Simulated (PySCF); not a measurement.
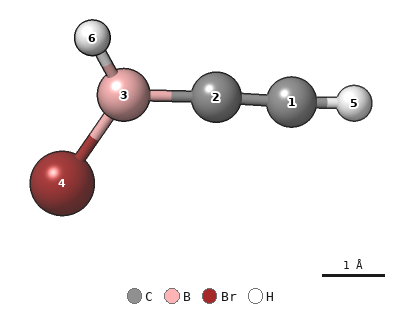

Starting structure of C$_{2}$H$_{2}$BBr. A ball-and-stick model, seen at a tilt.

The start comes from GFN2-xTB. Its atoms were then displaced at random by about 0.01 Å.

Theory: PBE0-D3(BJ)/def2-SVP geometry optimisation, gas phase (PySCF).

```xyz
6

C     1.6485   -0.1925   -0.0023
C     0.4361    0.0463    0.0046
B    -1.0600    0.2782    0.0097
Br   -2.1654   -1.1720   -0.1601
H     2.6621   -0.3505   -0.0273
H    -1.4971    1.3606    0.1306
```

What does the optimiser find from here?

Br4 moves most after the best rigid fit: 0.090 Å. By element the largest moves are Br 0.090 Å, H 0.058 Å, C 0.034 Å, B 0.024 Å. Near-neighbour distances that change, for instance: B3–Br4 1.831 → 1.902 Å, C1–H5 1.026 → 1.076 Å, B3–H6 1.174 → 1.203 Å, C1–C2 1.236 → 1.219 Å. Among the angles between lasting bonds that change: Br4–B3–H6 121.0° → 117.4°, C2–C1–H5 177.5° → 179.9°. The energy falls by 0.145 eV in 7 geometry steps.

The structure at the end:

```xyz
6

C     1.6544   -0.1696   -0.0089
C     0.4494    0.0154    0.0018
B    -1.0377    0.2695    0.0135
Br   -2.2548   -1.1820   -0.1628
H     2.7175   -0.3348   -0.0189
H    -1.5046    1.3715    0.1306
```

The end point in the same view:

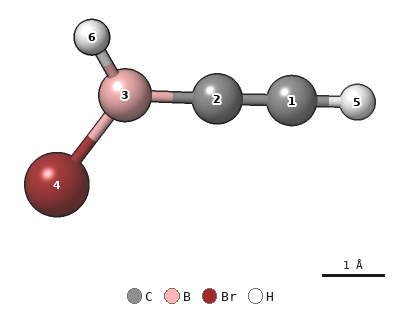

Cost: the PBE0-D3(BJ)/def2-SVP geometry optimisation behind this (6 atoms in its input) needed 29 s on one thread of Arm Neoverse N1, with a peak memory of 0.35 GiB. The host was shared, so the time is rough.
